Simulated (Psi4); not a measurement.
**SiH2S2 (SMILES S[Si]S) at HF/STO-3G**

What is the vertical ionisation energy of SiH2S2 at HF/STO-3G? 

The calculation is run with Psi4 1.11.

2 further runs of the same task are left out: 2 set aside as unsound or not needed.

### Step 1. Starting point

SiH2S2 has 5 atoms, charge 0, and is taken as a singlet. As SMILES, `S[Si]S`. The coordinates come from a PBE0-D4/def2-TZVP relaxation. This is one conformer, not always the lowest.

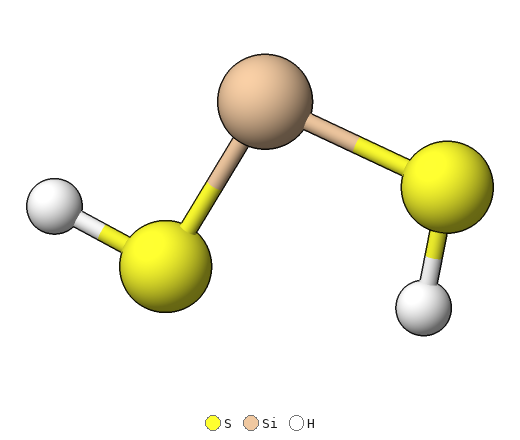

Viewed from a chosen angle; sulfur yellow, silicon light orange, hydrogen white.

### Step 2. Energy and gradient at HF/STO-3G

File job.py:

```python
import psi4

psi4.set_memory('1600 MB')
psi4.set_num_threads(1)
psi4.core.set_output_file('psi4.out', False)

m = psi4.geometry("""
0 1
S     -0.640700    -1.023800    -0.541200
Si    -0.655200     0.968900     0.237800
S      1.426500     1.117300     0.734200
H     -1.954700    -1.042200    -0.825100
H      1.874100    -0.093900     0.352900
units angstrom
symmetry c1
""")

psi4.set_options({
    'puream': True,
    'e_convergence': 1e-09,
    'd_convergence': 1e-08,
    'scf_type': 'pk',
})

energy_value = psi4.gradient("hf/STO-3G", molecule=m)
print('gradient / Eh bohr^-1')
print(energy_value.np.round(6))
for k, v in sorted(psi4.core.scalar_variables().items()):
    print(f'{k:45s} {v:18.10f}')
```

Command:

```console
$ python job.py
```

psi4.out:

```text
[...]
  Running in c1 symmetry.
[...]
  Nuclear repulsion =  175.698373892507874
[...]
  Multiplicity = 1
[...]
  Nalpha       = 24
  Nbeta        = 24
[...]
    Number of basis functions: 29
[...]
   @RHF iter   1: -1073.06303085165609   -1.82277e+00   7.58818e-03 ADIIS/DIIS
[...]
   @RHF iter  10: -1073.11470029980387   -2.72848e-12   5.99879e-09 DIIS
[...]
    Orbital Energies [Eh]
    ---------------------
    Doubly Occupied:
       1A    -90.690190     2A    -90.682425     3A    -67.922989
       4A     -8.604749     5A     -8.596986     6A     -6.236680
       7A     -6.234513     8A     -6.232028     9A     -6.229020
      10A     -6.226658    11A     -6.224385    12A     -5.929173
      13A     -3.945896    14A     -3.944963    15A     -3.944248
      16A     -0.902454    17A     -0.851830    18A     -0.555405
      19A     -0.461963    20A     -0.396558    21A     -0.298595
      22A     -0.293057    23A     -0.250089    24A     -0.225477
[...]
  @RHF Final Energy: -1073.11470029980387
   => Energetics <=
    Nuclear Repulsion Energy =            175.6983738925078740
    One-Electron Energy =               -1845.8654814526826158
    Two-Electron Energy =                 597.0524072603710692
    Total Energy =                      -1073.1147002998036442
[...]
 Multipole Moments:
 ------------------------------------------------------------------------------------
     Multipole            Electronic (a.u.)      Nuclear  (a.u.)        Total (a.u.)
 ------------------------------------------------------------------------------------
 L = 1.  Multiply by 2.5417464519 to convert [e a0] to [Debye]
 Dipole X            :         -0.3194373           -0.2084042           -0.5278415
 Dipole Y            :          1.6594344           -1.6423088            0.0171255
 Dipole Z            :          0.5842176           -0.6886525           -0.1044349
 Magnitude           :                                                    0.5383462
[...]
  -Total Gradient:
     Atom            X                  Y                   Z
    ------   -----------------  -----------------  -----------------
       1        0.012474999460    -0.016101965588    -0.003690568245
       2       -0.018977692911     0.013095793812     0.001144530497
       3        0.012925793718     0.011782374320     0.007347283029
       4       -0.011818308952     0.001829085862    -0.001771697430
       5        0.005395208691    -0.010605288409    -0.003029547862
[...]
```

On the terminal:

```text
gradient / Eh bohr^-1
[[ 0.012475 -0.016102 -0.003691]
 [-0.018978  0.013096  0.001145]
 [ 0.012926  0.011782  0.007347]
 [-0.011818  0.001829 -0.001772]
 [ 0.005395 -0.010605 -0.00303 ]]
CURRENT ENERGY                                  -1073.1147002998
CURRENT REFERENCE ENERGY                        -1073.1147002998
DD SOLVATION ENERGY                                 0.0000000000
HF KINETIC ENERGY                                1060.6179934636
HF POTENTIAL ENERGY                             -2133.7326937635
HF TOTAL ENERGY                                 -1073.1147002998
HF VIRIAL RATIO                                     2.0117824767
NUCLEAR REPULSION ENERGY                          175.6983738925
ONE-ELECTRON ENERGY                             -1845.8654814527
PCM POLARIZATION ENERGY                             0.0000000000
PE ENERGY                                           0.0000000000
SCF ITERATION ENERGY                            -1073.1147002998
SCF ITERATIONS                                     10.0000000000
SCF TOTAL ENERGY                                -1073.1147002998
TWO-ELECTRON ENERGY                               597.0524072604
```

Wall time 2.3 s (1 thread of Intel Xeon Platinum 8223CL at 3.00GHz (Skylake/Cascade Lake), shared host); peak memory 0.18 GiB.

### Step 3. The doublet cation, same level

File input.in:

```
memory 1600 MB

molecule geom {
  1 2
  S     -0.640700    -1.023800    -0.541200
  Si    -0.655200     0.968900     0.237800
  S      1.426500     1.117300     0.734200
  H     -1.954700    -1.042200    -0.825100
  H      1.874100    -0.093900     0.352900
  symmetry c1
  no_reorient
  no_com
}

set {
  reference     uhf
  puream        true
  e_convergence 1e-09
  d_convergence 1e-08
  scf_type      pk
  maxiter       200
}

gradient("hf/STO-3G")
print_variables()
```

Command:

```console
$ psi4 input.in input.out -n 1
```

input.out:

```text
[...]
  Running in c1 symmetry.
[...]
  Nuclear repulsion =  175.698373892507874
[...]
  Multiplicity = 2
[...]
  Nalpha       = 24
  Nbeta        = 23
[...]
    Number of basis functions: 29
[...]
   @UHF iter   1: -1072.79455843677533   -1.55430e+00   1.12181e-02 ADIIS/DIIS
[...]
   @UHF iter  17: -1072.91545888829182    0.00000e+00   5.18457e-09 DIIS
[...]
   @S^2 Observed:                7.690382545E-01
[...]
    Orbital Energies [Eh]
    ---------------------
    Alpha Occupied:
       1A    -91.023775     2A    -90.989300     3A    -68.294451
       4A     -8.923426     5A     -8.890510     6A     -6.560239
       7A     -6.553189     8A     -6.548603     9A     -6.523888
      10A     -6.519803    11A     -6.516140    12A     -6.287415
      13A     -4.315486    14A     -4.303657    15A     -4.302827
      16A     -1.170730    17A     -1.109243    18A     -0.841098
      19A     -0.716015    20A     -0.665139    21A     -0.567013
      22A     -0.553572    23A     -0.547092    24A     -0.490492
    Alpha Virtual:
      25A     -0.090755    26A      0.090870    27A      0.146098
[...]
  @UHF Final Energy: -1072.91545888829182
   => Energetics <=
    Nuclear Repulsion Energy =            175.6983738925078740
    One-Electron Energy =               -1831.6153792498448638
    Two-Electron Energy =                 583.0015464690451381
    Total Energy =                      -1072.9154588882920507
  UHF NO Occupations:
  HONO-2 :   22  A 1.9976006
  HONO-1 :   23  A 1.9932221
[...]
 Multipole Moments:
 ------------------------------------------------------------------------------------
     Multipole            Electronic (a.u.)      Nuclear  (a.u.)        Total (a.u.)
 ------------------------------------------------------------------------------------
 L = 1.  Multiply by 2.5417464519 to convert [e a0] to [Debye]
 Dipole X            :         -7.5474342            6.2727569           -1.2746773
 Dipole Y            :        -25.3434039           26.3134914            0.9700875
 Dipole Z            :        -11.1306793           11.2344218            0.1037425
 Magnitude           :                                                    1.6051899
[...]
  -Total Gradient:
     Atom            X                  Y                   Z
    ------   -----------------  -----------------  -----------------
       1        0.032800105826    -0.028776787131    -0.004388362011
       2       -0.061542424213     0.043324019700     0.004049849550
       3        0.020241891548    -0.021206231272    -0.004062376274
       4       -0.005993748189     0.009921539165     0.002631388934
       5        0.014494175030    -0.003262540464     0.001769499807
[...]
```

It took 2.2 s on 1 thread of Intel Xeon Platinum 8223CL at 3.00GHz (Skylake/Cascade Lake), shared host; peak memory 0.18 GiB.

### Step 4. What came out

At HF/STO-3G:

| quantity | value |
| --- | --- |
| singlet SiH2S2: total energy | -1073.11470 Eh |
| singlet SiH2S2: dipole moment | 1.37 D |
| singlet SiH2S2: HOMO energy | -6.14 eV |
| singlet SiH2S2: LUMO energy | 5.84 eV |
| singlet SiH2S2: HOMO–LUMO gap | 11.98 eV |
| singlet SiH2S2: largest force on an atom | 1.187 eV/Å |
| doublet cation: total energy | -1072.91546 Eh |
| doublet cation: HOMO energy (highest over α and β) | -13.35 eV |
| doublet cation: LUMO energy (lowest over α and β) | -4.66 eV |
| doublet cation: ⟨S²⟩ | 0.769 |
| doublet cation: largest force on an atom | 3.876 eV/Å |
| vertical ionisation energy (to the doublet cation) | 5.422 eV |

What this shows: Removing an electron at fixed nuclei costs 5.42 eV (125 kcal/mol). The largest force (singlet SiH2S2) is 1.19 eV/Å: the shape isn't a stationary point for this species at this level. −ε(HOMO) before ionisation, 6.14 eV, is 0.71 eV above this ionisation energy. In a minimal basis such a difference can be off by several eV, whatever the method.
